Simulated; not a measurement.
# Squeezing and shearing rock-salt LiCl, displaced supercell (64 atoms), part 2 of 3

Aim: relax rock-salt LiCl, displaced supercell (64 atoms), then change its volume and shape to read moduli from the stress.

Kohn-Sham DFT, PBE, PAW (set soft_2), plane waves.

The cell: 32 Li and 32 Cl. Only the Γ point is sampled.

So far. Step 2 (Single point at the start): The r.m.s. force at the start is 0.20 eV/Å. Step 3 (Cell and atoms relaxed): The relaxation converged after 3 steps, with a largest force component of 0.027 eV/Å.

## Step 4: Single point at the relaxed geometry

One more single point at the end of the walk gives the fuller output and checks the residual forces.

File input.yaml:

```yaml
crystal:
  lattice:
    - [10.32404, 0.0001, 0.00015]
    - [0.0001, 10.32529, 0.00018]
    - [0.00015, 0.00018, 10.324]
  atoms:
    - { symbol: Li, position: [0.00135, 0.00079, 9.0e-05] }
    - { symbol: Cl, position: [0.25137, 0.0015, 0.00117] }
    - { symbol: Li, position: [0.99953, 0.25148, 0.25087] }
    - { symbol: Cl, position: [0.251, 0.25118, 0.25122] }
    - { symbol: Li, position: [0.25008, 0.00093, 0.24974] }
    - { symbol: Cl, position: [0.00125, 0.00116, 0.25102] }
    [... 52 atom lines left out ...]
    - { symbol: Li, position: [0.50153, 0.75284, 0.75145] }
    - { symbol: Cl, position: [0.75103, 0.75124, 0.75142] }
    - { symbol: Li, position: [0.75159, 0.50132, 0.75015] }
    - { symbol: Cl, position: [0.5012, 0.50094, 0.75136] }
    - { symbol: Li, position: [0.75207, 0.75046, 0.5008] }
    - { symbol: Cl, position: [0.50112, 0.75138, 0.50141] }
kpoints:
  mp_grid: { grid: [1, 1, 1] }
hamiltonian:
  xc: pbe
scf:
  occupations: { method: fixed }
output:
  forces: true
  stress: true
  populations: true
  dos:
    method: { smearing: { sigma: 0.08 } }
    de: 0.1
    projected: { site_lists: { Cl: [Cl], Li: [Li] } }
  eigenvalues: true
  write_density: true
  write_potential: true
  volumetric_format: npy
```

Run with:

```bash
> dft run input.yaml --threads 4 --pin off --max-ram 8192MiB --backend cpu --events-out ev --progress --plain --runs-dir out
```

Numbers of over 12 decimals in the logs are rounded to 6 here.

What it wrote:

```text
[...]
Crystal: 64 atoms, lattice volume = 1100.525 Å³
Basis set: ecut = 420 eV, 21559 PW (Γ), exchange–correlation on 144×144×144 points (8 copies of the dense FFT grid, shifted against one another)
Bands: 224, of which v1, the nominal top of the filled ones, is band 160 counted from 1 (159 counted from 0)
Symmetry: 1 space group operations
[...]
k-points: 1
[...]
SCF iter   1: F=—  HF=-41210.311790 eV  |F-HF|=—  |Δ(HF+E_count)|=         —  Δρ=4.09e-4  dr2=2.38e-3  ethr=1.77e-3  ⟨swp⟩=4.0  Hψ=742  notcnv=0  defer=55
[...]
SCF iter   6: F=-41210.293730 eV  HF=-41210.293730 eV  |F-HF|=5.96e-9  |Δ(HF+E_count)|=   1.20e-9  Δρ=1.18e-6  dr2=1.06e-8  ethr=3.13e-11  ⟨swp⟩=43.0  Hψ=3132  notcnv=0
SCF 1 converged in 6 iterations: F = -41210.293730 eV  dr2 = 1.06e-8
[...]
SCF converged after 6 iterations
Free energy (F): -41210.293730 eV
[...]
Internal energy: -41210.293730 eV  (E = F + TS)
E sigma→0 (E₀):  -41210.293730 eV
Fermi energy:    1.553308 eV
[...]
--- Forces (eV/Å), atoms counted from 1 ---
  atom   1  Li    -0.00113601     0.00414139     0.00864793
  atom   2  Cl    -0.00309164    -0.00185994    -0.00638683
  atom   3  Li     0.01195510    -0.00377577     0.00081081
  atom   4  Cl     0.00037401    -0.00140116    -0.00435630
  atom   5  Li     0.00890937     0.00201576     0.00950700
  atom   6  Cl    -0.00436414    -0.00075318    -0.00137596
  atom   7  Li     0.00271327     0.00574008     0.00633415
  atom   8  Cl    -0.00363991    -0.00240316    -0.00108003
  atom   9  Li     0.00719677     0.00017301     0.00467907
  atom  10  Cl     0.00228194    -0.00025192    -0.00911635
  atom  11  Li     0.01822987    -0.00068692    -0.00242870
  atom  12  Cl    -0.00678960     0.00344507    -0.00277901
  atom  13  Li    -0.00575359    -0.01482120     0.01635951
  atom  14  Cl    -0.00306597     0.00025438    -0.00601079
[...]
atom  63  Li    -0.00445771     0.00515859     0.00349697
  atom  64  Cl     0.00471749    -0.00085600    -0.00322248
  max |Σ_I F_I| component: 1.21e-3 eV/Å
--- Stress (GPa, compression-positive) ---
        0.015245      -0.000499      -0.000777
       -0.000499       0.012908      -0.000907
       -0.000777      -0.000907       0.014948
  P = ⅓ Tr σ = 0.0144 GPa (0.144 kbar)
--- Band table (eV) ---
[...]
--- Löwdin populations: 64 sites ---
  site symbol       q [e]
     0     Li      2.3261
     1     Cl      7.6186
     2     Li      2.3261
[...]
63     Cl      7.6186
  spilling = 0.005538 (of n_electrons = 320.000000)
```

The job ended after 10 s (4 threads of Arm Neoverse V1, shared host; peak memory 1 GiB).

The run gave:

```yaml
free_energy: -41210.2937 eV
free_energy_per_atom: -643.9108 eV/atom
scf_cycles: 6
pressure: 0.01437 GPa
r_m_s_force_component: 0.00606 eV/Å
longest_force: 0.02808 eV/Å
fermi_energy: 1.553 eV
spacing_of_highest_filled_and_lowest_empty_level: 6.215 eV
spilling_of_the_projection: 0.005538
```

Löwdin charges by element (they lack the spilled electrons, 0.028 e an atom on average):

| element | coordination | atoms | mean charge (e) | spread | least | most |
| --- | --- | --- | --- | --- | --- | --- |
| Cl | all | 32 | -0.619 | 0 | -0.619 | -0.619 |
| Li | all | 32 | 0.674 | 0 | 0.674 | 0.674 |

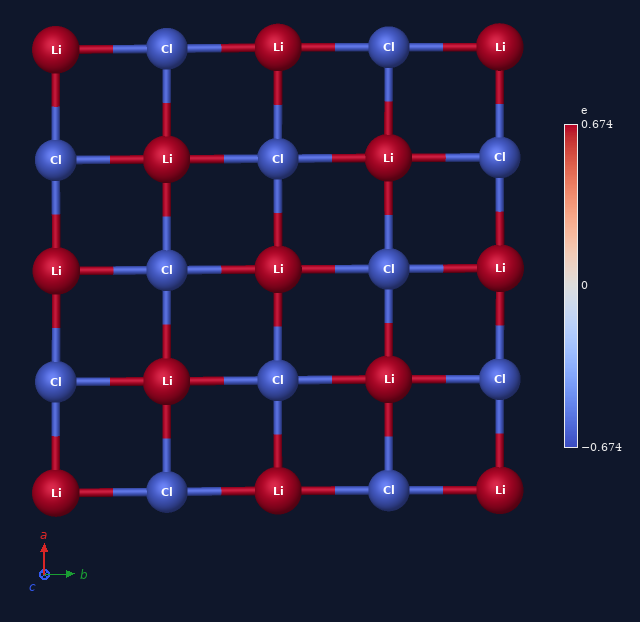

Atoms coloured by Löwdin charge. Drawn is a slice 4 Å thick, seen along the normal of the ab plane.

Density of states as counts of states in windows of 1 eV (from the Fermi level), total and the larger projections:

| from (eV) | to (eV) | total | Cl p | Li s | Cl s |
| --- | --- | --- | --- | --- | --- |
| -18 | -14 | 0.0 | 0.0 | 0.0 | 0.0 |
| -14 | -13 | 5.6 | 0.0 | 1.3 | 4.3 |
| -13 | -12 | 58.4 | 0.0 | 3.4 | 54.9 |
| -12 | -3 | 0.0 | 0.0 | 0.0 | 0.0 |
| -3 | -2 | 51.2 | 47.0 | 3.4 | 0.3 |
| -2 | -1 | 65.0 | 61.2 | 2.4 | 0.5 |
| -1 | 0 | 72.6 | 71.9 | 0.2 | 0.0 |
| 0 | 1 | 3.3 | 3.3 | 0.0 | 0.0 |
| 1 | 5 | 0.0 | 0.0 | 0.0 | 0.0 |

The curve was stored every 0.10 eV, coarse against its broadening of 0.08 eV, so these counts are rough.

With fixed occupations the program's Fermi level is the highest filled level; weight inside the gap is the broadening of levels at its edges.

The stored curve holds about 256 of the 320 electrons; the rest, give or take the few that broadening carries across the Fermi level, lie in deeper levels below its range.

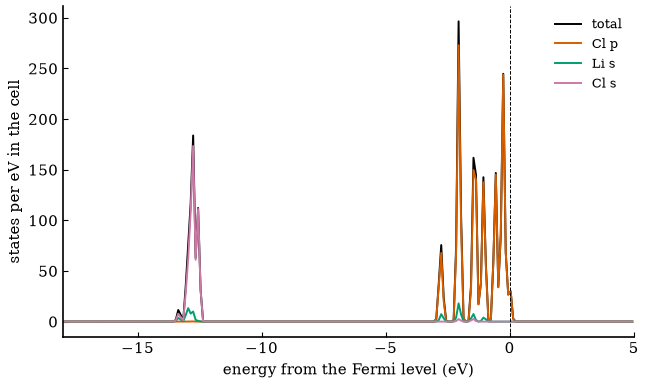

Total and projected density of states, with the broadening of the input.

The levels nearest the highest filled one (over half full), pooled over k-points and spins:

| level less the highest filled one (eV) | occupation |
| --- | --- |
| -0.248 | 2 |
| -0.248 | 2 |
| -0.248 | 2 |
| -5.0e-4 | 2 |
| -2.0e-4 | 2 |
| 0 | 2 |
| 6.22 | 0 |
| 6.72 | 0 |
| 6.72 | 0 |
| 6.72 | 0 |
| 6.72 | 0 |
| 7.78 | 0 |

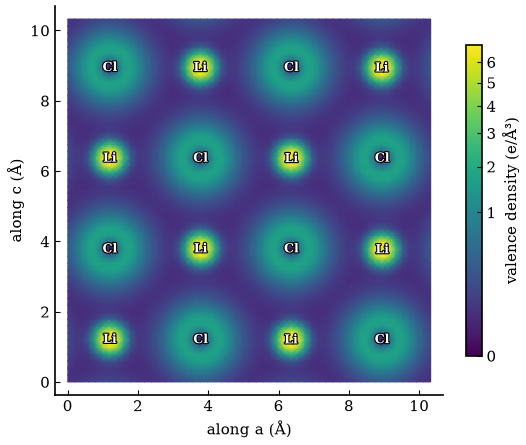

Valence density in the ac plane at fractional y = 0.001, with atoms of Li and Cl within 0.2 Å of it. It is the smooth field of the valence electrons, not physical close to the nuclei. The map starts off the cell's origin, so that atoms lie inside it. The colour scale is stretched toward low values.

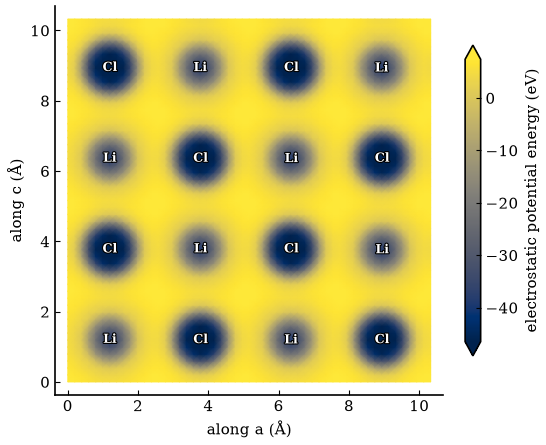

Electrostatic potential energy in the ac plane at fractional y = 0.001, with atoms of Li and Cl within 0.2 Å of it. With pseudopotentials it is smooth inside the atoms' cores, unlike the true potential. The map starts off the cell's origin, so that atoms lie inside it.

The highest filled and lowest empty levels differ by 6.22 eV at Γ alone; the mesh holds the band edges only if they fold onto it, so the gap at this level can be narrower or closed, while semilocal functionals tend to narrow gaps against experiment. Mean Löwdin charges: Cl -0.62, Li +0.67 e (they miss 0.55 % of the electrons, so they add up to more than the cell's charge).

## Step 5: Volume -3 %

The relaxed cell is scaled evenly and the atoms are relaxed again; the stress at the end gives one point of P(V).

input.yaml, the sections that differ from step 4:

```yaml
crystal:
  lattice:
    - [10.21975, 0.0001, 0.00015]
    - [0.0001, 10.22099, 0.00018]
    - [0.00015, 0.00018, 10.21971]
  atoms:
    [... the 64 atom lines of step 4 ...]
output:
  forces: true
  eigenvalues: true
  stress: true
relax:
  f_tol: 0.05
  max_steps: 70
# kpoints, hamiltonian, scf: as in step 4
```

What it wrote:

```text
Warning: output.stress: scf.convergence.dr2_threshold = 1e-7 eV (the SCF's general default) is looser than the 6.4e-9 eV advised for a printed stress (1e-10 eV for each atom of the cell: 64). What an SCF threshold leaves in a stress goes as its square root, and in the free energy as the threshold itself, and one threshold admits the most on a small cell: [...]
[...]
Crystal: 64 atoms, lattice volume = 1067.510 Å³
Basis set: ecut = 420 eV, 20815 PW (Γ), exchange–correlation on 144×144×144 points (8 copies of the dense FFT grid, shifted against one another)
Bands: 224, of which v1, the nominal top of the filled ones, is band 160 counted from 1 (159 counted from 0)
Symmetry: 1 space group operations
[...]
k-points: 1
[...]
SCF iter   1: F=—  HF=-41210.204097 eV  |F-HF|=—  |Δ(HF+E_count)|=         —  Δρ=4.93e-4  dr2=3.51e-3  ethr=1.77e-3  ⟨swp⟩=4.0  Hψ=746  notcnv=0  defer=59
[...]
SCF iter   6: F=-41210.186323 eV  HF=-41210.186323 eV  |F-HF|=3.10e-9  |Δ(HF+E_count)|=   2.37e-8  Δρ=4.99e-7  dr2=1.55e-9  ethr=2.57e-11  ⟨swp⟩=41.0  Hψ=2611  notcnv=0
SCF 1 converged in 6 iterations: F = -41210.186323 eV  dr2 = 1.55e-9
[...]
relax step   1: F+E_penalty+E_count = -41210.18632320 eV  Δ(F+E_penalty+E_count) = +0.000e0 eV  max|allowed force component| = 3.278e-2 eV/Å  Δτ_max = 0.0000 Å  (6 SCF iters, dr2 threshold 6.25e-5 eV, accepted)
[...]
SCF iter   4: F=-41210.186323 eV  HF=-41210.186323 eV  |F-HF|=9.34e-9  |Δ(HF+E_count)|=   1.48e-8  Δρ=2.56e-6  dr2=7.47e-8  ethr=3.13e-11  ⟨swp⟩=3.0  Hψ=751  notcnv=0
SCF 2 converged in 4 iterations: F = -41210.186323 eV  dr2 = 7.47e-8
relax step   2: F+E_penalty+E_count = -41210.18632318 eV  Δ(F+E_penalty+E_count) = +2.692e-8 eV  max|allowed force component| = 3.279e-2 eV/Å  Δτ_max = 0.0000 Å  (4 SCF iters, accepted)
SCF converged after 4 iterations
Free energy (F): -41210.186323 eV
[...]
Internal energy: -41210.186323 eV  (E = F + TS)
E sigma→0 (E₀):  -41210.186323 eV
Fermi energy:    1.815838 eV
[...]
--- Forces (eV/Å), atoms counted from 1 ---
  atom   1  Li    -0.00136517     0.00505833     0.01041774
  atom   2  Cl    -0.00363816    -0.00311909    -0.00958416
  atom   3  Li     0.01436978    -0.00400194     0.00113044
  atom   4  Cl    -0.00080300    -0.00216904    -0.00682405
  atom   5  Li     0.01069864     0.00244946     0.01188748
  atom   6  Cl    -0.00635140     0.00016787    -0.00256512
  atom   7  Li     0.00352748     0.00668885     0.00768873
  atom   8  Cl    -0.00401668    -0.00318936    -0.00093199
  atom   9  Li     0.00832512     0.00064819     0.00591638
  atom  10  Cl     0.00191721    -0.00183433    -0.01270974
  atom  11  Li     0.02199229    -0.00091291    -0.00275585
  atom  12  Cl    -0.01099807     0.00613256    -0.00472223
  atom  13  Li    -0.00665373    -0.01809381     0.01994086
  atom  14  Cl    -0.00263602     0.00062764    -0.00810514
[...]
atom  63  Li    -0.00566866     0.00656619     0.00422038
  atom  64  Cl     0.00654775     0.00062961    -0.00293455
  max |Σ_I F_I| component: 9.64e-4 eV/Å
--- Stress (GPa, compression-positive) ---
        1.056338      -0.000509      -0.000818
       -0.000509       1.053294      -0.000977
       -0.000818      -0.000977       1.056019
  P = ⅓ Tr σ = 1.0552 GPa (10.552 kbar)
--- Band table (eV) ---
[...]
--- Relaxed structure (2 steps of the walk, 2 accepted, 0 SCFs on fresh bases) ---
  F+E_penalty+E_count = -41210.18632318 eV   max|allowed force component| = 3.279e-2 eV/Å
  atoms:
    - { symbol: Li, position: [0.00135, 0.00079, 9.0e-5] }
    - { symbol: Cl, position: [0.25137, 0.0015, 0.00117] }
    - { symbol: Li, position: [0.99953, 0.251480, 0.25087] }
    - { symbol: Cl, position: [0.251, 0.251180, 0.25122] }
[...]
- { symbol: Cl, position: [0.50112, 0.75138, 0.501410] }
```

Run time: 14 s. Hardware: 4 threads; peak memory 1 GiB; 54 s of CPU time.

The program notes that the SCF threshold is loose for the stress.

The relaxation converged after 2 steps, 0 eV below its start, with a largest force component of 0.033 eV/Å.

Volume -3 %: the energy stands 0.107 eV above that of the reference, at a pressure of 1.06 GPa.

## Step 6: Volume +3 %

The relaxed cell is scaled to another volume.

Input and log are left out; they have the form of those shown for this kind of step.

Run time: 15 s. Hardware: 4 threads of Arm Neoverse V1, shared host; peak memory 1.1 GiB.

The relaxation converged after 2 steps, 0 eV below its start, with a largest force component of 0.022 eV/Å.

Volume +3 %: the energy stands 0.0909 eV above that of the reference, at a pressure of -0.871 GPa.

## Step 7: Volume -6 %

The relaxed cell is scaled to another volume.

input.yaml, the sections that differ from step 5:

```yaml
crystal:
  lattice:
    - [10.11329, 0.0001, 0.00015]
    - [0.0001, 10.11451, 0.00018]
    - [0.00015, 0.00018, 10.11325]
  atoms:
    [... the 64 atom lines of step 4 ...]
# kpoints, hamiltonian, scf, output, relax: as in step 5
```

What it wrote:

```text
[...]
Crystal: 64 atoms, lattice volume = 1034.494 Å³
Basis set: ecut = 420 eV, 20197 PW (Γ), exchange–correlation on 144×144×144 points (8 copies of the dense FFT grid, shifted against one another)
Bands: 224, of which v1, the nominal top of the filled ones, is band 160 counted from 1 (159 counted from 0)
Symmetry: 1 space group operations
[...]
k-points: 1
[...]
SCF iter   1: F=—  HF=-41209.866412 eV  |F-HF|=—  |Δ(HF+E_count)|=         —  Δρ=5.79e-4  dr2=4.80e-3  ethr=1.77e-3  ⟨swp⟩=4.0  Hψ=746  notcnv=0  defer=59
[...]
SCF iter   5: F=-41209.846325 eV  HF=-41209.846325 eV  |F-HF|=1.87e-8  |Δ(HF+E_count)|=   3.75e-7  Δρ=3.75e-6  dr2=1.15e-7  ethr=5.96e-10  ⟨swp⟩=2.0  Hψ=286  notcnv=0  defer=60
SCF iter   6: F=-41209.846325 eV  HF=-41209.846325 eV  |F-HF|=3.49e-9  |Δ(HF+E_count)|=   9.82e-9  Δρ=5.36e-7  dr2=2.10e-9  ethr=3.59e-11  ⟨swp⟩=36.0  Hψ=2524  notcnv=0
SCF 1 converged in 6 iterations: F = -41209.846325 eV  dr2 = 2.10e-9
[...]
relax step   1: F+E_penalty+E_count = -41209.84632501 eV  Δ(F+E_penalty+E_count) = +0.000e0 eV  max|allowed force component| = 3.892e-2 eV/Å  Δτ_max = 0.0000 Å  (6 SCF iters, dr2 threshold 6.25e-5 eV, accepted)
[...]
SCF iter   4: F=-41209.846325 eV  HF=-41209.846325 eV  |F-HF|=9.91e-9  |Δ(HF+E_count)|=   1.88e-8  Δρ=2.36e-6  dr2=5.93e-8  ethr=3.13e-11  ⟨swp⟩=3.0  Hψ=757  notcnv=0
SCF 2 converged in 4 iterations: F = -41209.846325 eV  dr2 = 5.93e-8
relax step   2: F+E_penalty+E_count = -41209.84632498 eV  Δ(F+E_penalty+E_count) = +2.077e-8 eV  max|allowed force component| = 3.892e-2 eV/Å  Δτ_max = 0.0000 Å  (4 SCF iters, accepted)
SCF converged after 4 iterations
Free energy (F): -41209.846325 eV
[...]
Internal energy: -41209.846325 eV  (E = F + TS)
E sigma→0 (E₀):  -41209.846325 eV
Fermi energy:    2.097210 eV
[...]
Σ components = -41209.846325   (vs F -41209.846325, Δ=0.00e0)
--- Forces (eV/Å), atoms counted from 1 ---
  atom   1  Li    -0.00161720     0.00607264     0.01237234
  atom   2  Cl    -0.00424077    -0.00451068    -0.01312055
  atom   3  Li     0.01703741    -0.00424403     0.00149070
  atom   4  Cl    -0.00210500    -0.00301725    -0.00955542
[...]
atom  64  Cl     0.00857967     0.00227625    -0.00261320
  max |Σ_I F_I| component: 8.37e-4 eV/Å
--- Stress (GPa, compression-positive) ---
        2.279468      -0.000520      -0.000863
       -0.000520       2.275651      -0.001054
       -0.000863      -0.001054       2.279120
  P = ⅓ Tr σ = 2.2781 GPa (22.781 kbar)
--- Band table (eV) ---
[...]
--- Relaxed structure (2 steps of the walk, 2 accepted, 0 SCFs on fresh bases) ---
  F+E_penalty+E_count = -41209.84632498 eV   max|allowed force component| = 3.892e-2 eV/Å
  atoms:
    - { symbol: Li, position: [0.00135, 0.00079, 9.000000000000003e-5] }
    - { symbol: Cl, position: [0.251370, 0.0015, 0.00117] }
    - { symbol: Li, position: [0.999530, 0.251480, 0.25087] }
    - { symbol: Cl, position: [0.251000, 0.25118, 0.251220] }
[...]
- { symbol: Cl, position: [0.50112, 0.75138, 0.501410] }
```

It took 14 s on 4 threads; peak memory 1 GiB; 54 s of CPU time.

The relaxation converged after 2 steps, 0 eV below its start, with a largest force component of 0.039 eV/Å.

Volume -6 %: the energy stands 0.447 eV above that of the reference, at a pressure of 2.28 GPa.

## Step 8: Volume +6 %

The relaxed cell is scaled to another volume.

Input and log are left out; they have the form of those shown for this kind of step.

The job ended after 16 s (4 threads of Arm Neoverse V1, shared host; peak memory 1.1 GiB).

The relaxation converged after 2 steps, 0 eV below its start, with a largest force component of 0.018 eV/Å.

Volume +6 %: the energy stands 0.350 eV above that of the reference, at a pressure of -1.63 GPa.

## Step 9: Volume -10 %

The relaxed cell is scaled to another volume.

Input and log are left out; they have the form of those shown for this kind of step.

Wall time 13 s (4 threads of Arm Neoverse V1, shared host); peak memory 0.99 GiB; 50 s of CPU time.

The relaxation converged after 2 steps, 0 eV below its start, with a largest force component of 0.048 eV/Å.

Volume -10 %: the energy stands 1.33 eV above that of the reference, at a pressure of 4.25 GPa.

## Step 10: Stretched by 1 % along x

The relaxed cell is strained along x alone, which gives the stiffness along x and its coupling to y and z.

input.yaml, the sections that differ from step 7:

```yaml
crystal:
  lattice:
    - [10.42728, 0.0001, 0.00015]
    - [0.0001, 10.32529, 0.00018]
    - [0.00015, 0.00018, 10.324]
  atoms:
    [... the 64 atom lines of step 4 ...]
# kpoints, hamiltonian, scf, output, relax: as in step 7
```

What it wrote:

```text
[...]
Crystal: 64 atoms, lattice volume = 1111.530 Å³
Basis set: ecut = 420 eV, 21743 PW (Γ), exchange–correlation on 144×144×144 points (8 copies of the dense FFT grid, shifted against one another)
Bands: 224, of which v1, the nominal top of the filled ones, is band 160 counted from 1 (159 counted from 0)
Symmetry: 1 space group operations
[...]
k-points: 1
[...]
SCF iter   1: F=—  HF=-41210.298413 eV  |F-HF|=—  |Δ(HF+E_count)|=         —  Δρ=3.83e-4  dr2=2.05e-3  ethr=1.77e-3  ⟨swp⟩=4.0  Hψ=741  notcnv=0  defer=45
[...]
SCF iter   5: F=-41210.277986 eV  HF=-41210.277986 eV  |F-HF|=9.14e-9  |Δ(HF+E_count)|=   1.79e-7  Δρ=2.11e-6  dr2=5.91e-8  ethr=2.94e-10  ⟨swp⟩=2.0  Hψ=324  notcnv=0  defer=62
SCF iter   6: F=-41210.277986 eV  HF=-41210.277986 eV  |F-HF|=3.09e-9  |Δ(HF+E_count)|=   2.78e-8  Δρ=3.90e-7  dr2=1.10e-9  ethr=1.85e-11  ⟨swp⟩=36.0  Hψ=2458  notcnv=0
SCF 1 converged in 6 iterations: F = -41210.277986 eV  dr2 = 1.10e-9
[...]
relax step   1: F+E_penalty+E_count = -41210.27798598 eV  Δ(F+E_penalty+E_count) = +0.000e0 eV  max|allowed force component| = 2.746e-2 eV/Å  Δτ_max = 0.0000 Å  (6 SCF iters, dr2 threshold 6.25e-5 eV, accepted)
[...]
SCF iter   4: F=-41210.277986 eV  HF=-41210.277986 eV  |F-HF|=1.03e-8  |Δ(HF+E_count)|=   1.02e-8  Δρ=2.61e-6  dr2=8.26e-8  ethr=3.13e-11  ⟨swp⟩=3.0  Hψ=828  notcnv=0
SCF 2 converged in 4 iterations: F = -41210.277986 eV  dr2 = 8.26e-8
relax step   2: F+E_penalty+E_count = -41210.27798595 eV  Δ(F+E_penalty+E_count) = +2.978e-8 eV  max|allowed force component| = 2.746e-2 eV/Å  Δτ_max = 0.0000 Å  (4 SCF iters, accepted)
SCF converged after 4 iterations
Free energy (F): -41210.277986 eV
[...]
Internal energy: -41210.277986 eV  (E = F + TS)
E sigma→0 (E₀):  -41210.277986 eV
Fermi energy:    1.486556 eV
[...]
Σ components = -41210.277986   (vs F -41210.277986, Δ=0.00e0)
--- Forces (eV/Å), atoms counted from 1 ---
  atom   1  Li    -0.00092874     0.00418712     0.00874769
  atom   2  Cl    -0.00269121    -0.00187001    -0.00643423
  atom   3  Li     0.00952631    -0.00372184     0.00084793
  atom   4  Cl     0.00151759    -0.00148190    -0.00429290
[...]
atom  64  Cl     0.00301376    -0.00100244    -0.00320735
  max |Σ_I F_I| component: 1.26e-3 eV/Å
--- Stress (GPa, compression-positive) ---
       -0.461683      -0.000492      -0.000755
       -0.000492      -0.206218      -0.000913
       -0.000755      -0.000913      -0.204322
  P = ⅓ Tr σ = -0.2907 GPa (-2.907 kbar)
--- Band table (eV) ---
[...]
--- Relaxed structure (2 steps of the walk, 2 accepted, 0 SCFs on fresh bases) ---
  F+E_penalty+E_count = -41210.27798595 eV   max|allowed force component| = 2.746e-2 eV/Å
  atoms:
    - { symbol: Li, position: [0.00135, 0.00079, 8.999999999999999e-5] }
    - { symbol: Cl, position: [0.251370, 0.0015, 0.00117] }
    - { symbol: Li, position: [0.999530, 0.251480, 0.25087] }
    - { symbol: Cl, position: [0.251, 0.251180, 0.251220] }
[...]
- { symbol: Cl, position: [0.501120, 0.751380, 0.501410] }
```

Run time: 15 s. Hardware: 4 threads; peak memory 1 GiB; 55 s of CPU time.

The relaxation converged after 2 steps, 0 eV below its start, with a largest force component of 0.027 eV/Å.

Stretched by 1 % along x: the energy stands 0.0157 eV above that of the reference, at a pressure of -0.291 GPa.

(Continued in part 3 of 3.)

[Logs are printed without paths, hosts, clocks, repeated set-up lines and the standing remarks that a program may print on its own settings, such as how far it seeks lower states.]

[Hosts, paths, dates, database ids (printed as entryN), source tags and the programs' standing remarks are cut or masked in the printed files.]
